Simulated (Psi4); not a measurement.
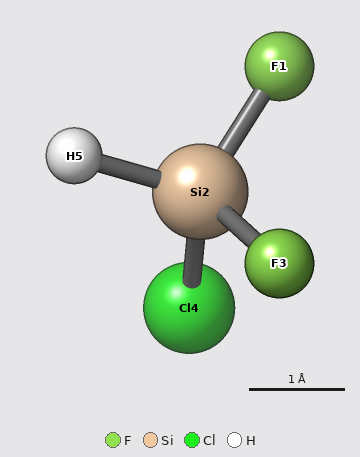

**Figure 1.** The structure as given in the input (ball-and-stick view, seen at an oblique angle; atoms are numbered from 1 in the order of the input). Bond lengths as drawn: Cl–Si 2.04 Å, F–Si 1.61 Å and H–Si 1.47 Å.

**Single-point calculation, with input and output: SiHClF2 (charge −1)**

- system: SiHClF2, charge −1, multiplicity 2
- method: PBE0/def2-SVPD, UKS (Psi4 1.11)

The geometry was optimised with PBE0/def2-SVPD.

### Input (clf2hsi.in)
```
memory 1600 MB

molecule {
  -1 2
  F     -0.343892    -0.634929     1.447088
  Si     0.109101    -0.004802     0.033009
  F     -0.031684     1.597199     0.158136
  Cl    -1.167282    -0.661401    -1.413215
  H      1.504230    -0.365860    -0.254328
  symmetry c1
}

set {
  basis def2-SVPD
  reference uks
}

e, wfn = energy("pbe0", return_wfn=True)
```

Hardware: 1 thread of AMD EPYC 7571, 32 GiB of memory available, shared host.

Command:
```bash
psi4 -i clf2hsi.in -o clf2hsi.out -n 1
```

### What the program printed
```
Psi4 1.11 release

   => Loading Basis Set <=

    Name: DEF2-SVPD
    Role: ORBITAL
    Keyword: BASIS

         ---------------------------------------------------------
                                   SCF
                              UKS Reference
                        1 Threads,   1525 MiB Core
         ---------------------------------------------------------

  ==> Geometry <==

    Molecular point group: c1
    Full point group: C1

    Geometry (in Angstrom), charge = -1, multiplicity = 2:

       Center              X                  Y                   Z               Mass
    ------------   -----------------  -----------------  -----------------  -----------------
         F            0.081663375482    -0.582453401729     1.626142131106    18.998403162730
         SI           0.534656375482     0.047673598271     0.212063131106    27.976926534650
         F            0.393871375482     1.649674598271     0.337190131106    18.998403162730
         CL          -0.741726624518    -0.608925401729    -1.234160868894    34.968852682000
         H            1.929785375482    -0.313384401729    -0.075273868894     1.007825032230

  Running in c1 symmetry.

  Rotational constants: A =      0.22540  B =      0.11373  C =      0.08366 [cm^-1]
  Rotational constants: A =   6757.36272  B =   3409.46832  C =   2507.93491 [MHz]
  Nuclear repulsion =  227.276712849717370

  Charge       = -1
  Multiplicity = 2
  Electrons    = 51
  Nalpha       = 26
  Nbeta        = 25

  ==> Algorithm <==

  SCF Algorithm Type is DF.
  DIIS enabled.
  MOM disabled.
  Fractional occupation disabled.
  Guess Type is SAD.
  Energy threshold   = 1.00e-06
  Density threshold  = 1.00e-06
  Integral threshold = 1.00e-12

  ==> Primary Basis <==

  Basis Set: DEF2-SVPD
    Blend: DEF2-SVPD
    Number of shells: 43
    Number of basis functions: 105
    Number of Cartesian functions: 113
    Spherical Harmonics?: true
    Max angular momentum: 2

  ==> DFT Potential <==

   => LibXC <=

    Version 7.1.2

   => Composite Functional: PBE0 <=

    PBE0 Hyb-GGA Exchange-Correlation Functional

    Deriv               =              1
    GGA                 =           TRUE
    Meta                =          FALSE

    Exchange Hybrid     =           TRUE
    MP2 Hybrid          =          FALSE

   => Exchange Functionals <=

    0.7500   Perdew, Burke & Ernzerhof

   => Exact (HF) Exchange <=

    0.2500               HF

   => Correlation Functionals <=

    1.0000   Perdew, Burke & Ernzerhof

   => LibXC Density Thresholds  <==

    XC_HYB_GGA_XC_PBEH:  1.00E-15

   => Molecular Quadrature <=

    Radial Scheme          =       TREUTLER
    Pruning Scheme         =           NONE
    Nuclear Scheme         =       TREUTLER

    Blocking Scheme        =         OCTREE
    BS radius alpha        =              1
    Pruning alpha          =              1
    Radial Points          =             75
    Spherical Points       =            302
    Total Points           =         109166
    Total Blocks           =            890
    Max Points             =            256
    Max Functions          =            103
    Weights Tolerance      =       1.00E-15

   => Loading Basis Set <=

    Name: (DEF2-SVPD AUX)
    Role: JKFIT
    Keyword: DF_BASIS_SCF

  ==> Integral Setup <==

  DFHelper Memory: AOs need 0.039 GiB; user supplied 0.837 GiB.
  SCF_SUBTYPE=INCORE selected. In-core MEM_DF algorithm will be used.
  Using in-core AOs.

  ==> MemDFJK: Density-Fitted J/K Matrices <==

    J tasked:                   Yes
    K tasked:                   Yes
    wK tasked:                   No
    Memory [MiB]:               857
    Algorithm:                 Core
    Schwarz Cutoff:           1E-12
    Mask sparsity (%):       0.9070
    Fitting Condition:        1E-10

   => Auxiliary Basis Set <=

  Basis Set: (DEF2-SVPD AUX)
    Blend: DEF2-UNIVERSAL-JKFIT
    Number of shells: 132
    Number of basis functions: 428
    Number of Cartesian functions: 516
    Spherical Harmonics?: true
    Max angular momentum: 4

  Cached 100.0% of DFT collocation blocks in 0.280 [GiB].

  Minimum eigenvalue in the overlap matrix is 5.7168715035E-04.
  Reciprocal condition number of the overlap matrix is 8.0616441962E-05.
    Using symmetric orthogonalization.

  ==> Pre-Iterations <==

  SCF Guess: Superposition of Atomic Densities via on-the-fly atomic UHF (no occupation information).

   -------------------------
    Irrep   Nso     Nmo
   -------------------------
     A        105     105
   -------------------------
    Total     105     105
   -------------------------

  ==> Iterations <==

                           Total Energy        Delta E     RMS |[F,P]|

   @DF-UKS iter SAD:  -948.97459802145363   -9.48975e+02   0.00000e+00
   @DF-UKS iter   1:  -949.07576749839234   -1.01169e-01   5.86361e-03 DIIS/ADIIS
   @DF-UKS iter   2:  -948.91102165525763    1.64746e-01   9.30546e-03 DIIS/ADIIS
   @DF-UKS iter   3:  -949.25481990915353   -3.43798e-01   9.30802e-04 DIIS/ADIIS
   @DF-UKS iter   4:  -949.25998844956462   -5.16854e-03   3.49006e-04 DIIS/ADIIS
   @DF-UKS iter   5:  -949.26102917124069   -1.04072e-03   1.31231e-04 DIIS/ADIIS
   @DF-UKS iter   6:  -949.26137593992303   -3.46769e-04   6.01433e-05 DIIS
   @DF-UKS iter   7:  -949.26158619913724   -2.10259e-04   3.66993e-05 DIIS
   @DF-UKS iter   8:  -949.26168582511298   -9.96260e-05   3.03949e-05 DIIS
   @DF-UKS iter   9:  -949.26184236297115   -1.56538e-04   2.03433e-05 DIIS
   @DF-UKS iter  10:  -949.26191631663096   -7.39537e-05   8.97024e-06 DIIS
   @DF-UKS iter  11:  -949.26192350359008   -7.18696e-06   3.86624e-06 DIIS
   @DF-UKS iter  12:  -949.26192422548752   -7.21897e-07   2.06629e-06 DIIS
   @DF-UKS iter  13:  -949.26192486474520   -6.39258e-07   1.28893e-06 DIIS
   @DF-UKS iter  14:  -949.26192494938107   -8.46359e-08   6.82516e-07 DIIS
  Energy and wave function converged.

  ==> Post-Iterations <==

   Electrons on quadrature grid:
      Nalpha   =   25.9999901906 ; deviation = -9.809e-06
      Nbeta    =   24.9999924172 ; deviation = -7.583e-06
      Ntotal   =   50.9999826078 ; deviation = -1.739e-05

   @Spin Contamination Metric:   4.722413419E-04
   @S^2 Expected:                7.500000000E-01
   @S^2 Observed:                7.504722413E-01
   @S   Expected:                5.000000000E-01
   @S   Observed:                5.000000000E-01

    Orbital Energies [Eh]
    ---------------------

    Alpha Occupied:

       1A   -101.549491     2A    -66.217087     3A    -24.639855
       4A    -24.639818     5A     -9.399229     6A     -7.137831
       7A     -7.131873     8A     -7.131784     9A     -5.291624
      10A     -3.631213    11A     -3.630783    12A     -3.627317
      13A     -1.075437    14A     -1.057310    15A     -0.716806
      16A     -0.450225    17A     -0.376645    18A     -0.357157
      19A     -0.348117    20A     -0.313085    21A     -0.300937
      22A     -0.300831    23A     -0.248272    24A     -0.210383
      25A     -0.208493    26A      0.098653

    Alpha Virtual:

      27A      0.141826    28A      0.152099    29A      0.168275
      30A      0.186364    31A      0.197651    32A      0.205325
      33A      0.231030    34A      0.239271    35A      0.249770
      36A      0.275308    37A      0.282113    38A      0.304667
      39A      0.329823    40A      0.342146    41A      0.346314
      42A      0.350623    43A      0.360505    44A      0.368883
      45A      0.378053    46A      0.406655    47A      0.436572
      48A      0.441478    49A      0.456431    50A      0.474733
      51A      0.492321    52A      0.519160    53A      0.534015
      54A      0.539709    55A      0.558416    56A      0.602825
      57A      0.675226    58A      0.702886    59A      0.722930
      60A      0.754643    61A      0.754850    62A      0.779551
      63A      0.819062    64A      0.831215    65A      0.853149
      66A      0.858069    67A      0.936776    68A      0.949727
      69A      0.990479    70A      1.003824    71A      1.046965
      72A      1.052688    73A      1.070811    74A      1.091604
      75A      1.117879    76A      1.135717    77A      1.138126
      78A      1.167837    79A      1.205547    80A      1.241331
      81A      1.338383    82A      1.341737    83A      1.391958
      84A      1.589189    85A      1.610688    86A      1.644303
      87A      1.742971    88A      1.783437    89A      1.928887
      90A      1.932435    91A      1.938484    92A      1.946235
      93A      2.203432    94A      2.321796    95A      2.362512
      96A      3.482272    97A      3.490706    98A      3.496850
      99A      3.497015   100A      3.509157   101A      3.521600
     102A      3.527244   103A      3.548681   104A      3.650926
     105A      3.768338

    Beta Occupied:

       1A   -101.549054     2A    -66.216569     3A    -24.639104
       4A    -24.639067     5A     -9.398513     6A     -7.137474
       7A     -7.131472     8A     -7.131292     9A     -5.290787
      10A     -3.630700    11A     -3.630250    12A     -3.626204
      13A     -1.073425    14A     -1.055468    15A     -0.714230
      16A     -0.447954    17A     -0.375540    18A     -0.354746
      19A     -0.345879    20A     -0.312081    21A     -0.299568
      22A     -0.299145    23A     -0.244917    24A     -0.208505
      25A     -0.205750

    Beta Virtual:

      26A      0.147537    27A      0.156281    28A      0.157678
      29A      0.174502    30A      0.206242    31A      0.210150
      32A      0.218906    33A      0.244904    34A      0.250309
      35A      0.256248    36A      0.287945    37A      0.292190
      38A      0.309850    39A      0.335118    40A      0.345326
      41A      0.355086    42A      0.359837    43A      0.368863
      44A      0.375953    45A      0.384402    46A      0.416373
      47A      0.446902    48A      0.447339    49A      0.463404
      50A      0.481687    51A      0.497479    52A      0.527006
      53A      0.541225    54A      0.544791    55A      0.563424
      56A      0.607988    57A      0.680350    58A      0.708158
      59A      0.730620    60A      0.759961    61A      0.760493
      62A      0.785386    63A      0.823730    64A      0.835944
      65A      0.859003    66A      0.863039    67A      0.942057
      68A      0.955317    69A      0.995410    70A      1.008009
      71A      1.051410    72A      1.059024    73A      1.074068
      74A      1.097167    75A      1.123931    76A      1.138554
      77A      1.140616    78A      1.171437    79A      1.208836
      80A      1.247009    81A      1.341238    82A      1.345508
      83A      1.394899    84A      1.591828    85A      1.612997
      86A      1.646272    87A      1.746458    88A      1.785674
      89A      1.932815    90A      1.934741    91A      1.942939
      92A      1.949291    93A      2.206372    94A      2.325266
      95A      2.367434    96A      3.482953    97A      3.491682
      98A      3.497657    99A      3.497894   100A      3.510123
     101A      3.522653   102A      3.528494   103A      3.550019
     104A      3.652039   105A      3.769419

    Final Occupation by Irrep:
              A
    DOCC [    25 ]
    SOCC [     1 ]
    NA   [    26 ]
    NB   [    25 ]

  @DF-UKS Final Energy:  -949.26192494938107

   => Energetics <=

    Nuclear Repulsion Energy =            227.2767128497173701
    One-Electron Energy =               -1775.6276181852881564
    Two-Electron Energy =                 652.1382963051706838
    DFT Exchange-Correlation Energy =     -53.0493159189809234
    Empirical Dispersion Energy =           0.0000000000000000
    VV10 Nonlocal Energy =                  0.0000000000000000
    Total Energy =                       -949.2619249493810685

  UHF NO Occupations:
  HONO-2 :   24  A 1.9999573
  HONO-1 :   25  A 1.9998862
  HONO-0 :   26  A 1.0000000
  LUNO+0 :   27  A 0.0001138
  LUNO+1 :   28  A 0.0000427
  LUNO+2 :   29  A 0.0000282
  LUNO+3 :   30  A 0.0000201

Computation Completed

Properties will be evaluated at   0.000000,   0.000000,   0.000000 [a0]

Properties computed using the SCF density matrix

 Multipole Moments:

 ------------------------------------------------------------------------------------
     Multipole            Electronic (a.u.)      Nuclear  (a.u.)        Total (a.u.)
 ------------------------------------------------------------------------------------

 L = 1.  Multiply by 2.5417464519 to convert [e a0] to [Debye]
 Dipole X            :         -1.0465774            2.0511745            1.0045971
 Dipole Y            :          0.8548676           -0.7420862            0.1127814
 Dipole Z            :          1.2268359           -0.7882699            0.4385660
 Magnitude           :                                                    1.1019415

 ------------------------------------------------------------------------------------

	total time  =         22 seconds =       0.37 minutes

    Psi4 run time: 0:00:22.07
```

### Summary

```tsv
quantity	value
outcome	converged
total energy	−949.261925 hartree
basis functions	105
⟨S²⟩	0.750
wall time	24 s
peak memory	0.52 GiB
```

### Notes

Further notes kept with the run: unbound anion.
